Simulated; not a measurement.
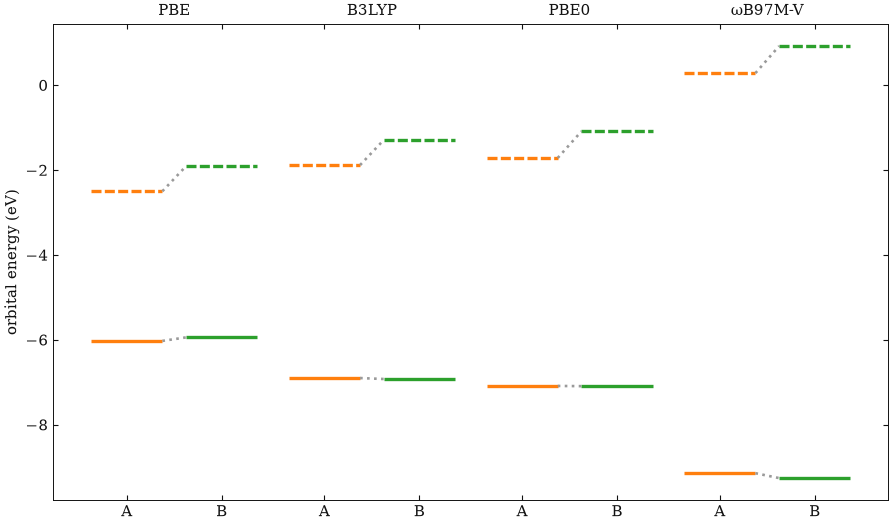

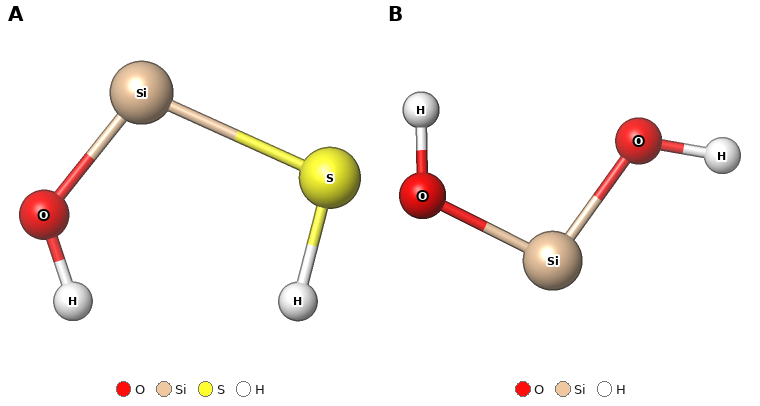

One change: A, SiH₂SO (SMILES O[Si]S), becomes B, SiH₂O₂ (SMILES O[Si]O). SH on Si is replaced by OH. HOMO (solid) and LUMO (dashed) computed in def2-TZVPP at PBE0-D4/def2-TZVP geometries, both minima by their frequencies, gas phase. Empty levels above zero depend strongly on the basis.

What does the change do to HOMO and LUMO?

Answer. PBE: the HOMO rises by 0.08 eV, the LUMO rises by 0.59 eV, and the separation goes from 3.53 to 4.04 eV. B3LYP: the HOMO falls by 0.02 eV, the LUMO rises by 0.59 eV, and the separation goes from 5.02 to 5.63 eV. PBE0: the HOMO hardly moves, the LUMO rises by 0.63 eV, and the separation goes from 5.37 to 6.01 eV. ωB97M-V: the HOMO falls by 0.12 eV, the LUMO rises by 0.64 eV, and the separation goes from 9.43 to 10.18 eV.

Do the functionals agree on the effect?

Answer. Not on every direction; the HOMO shift lies between −0.12 and 0.08 eV and the LUMO shift between 0.59 and 0.64 eV, while the separations themselves differ by up to 6.1 eV between functionals.
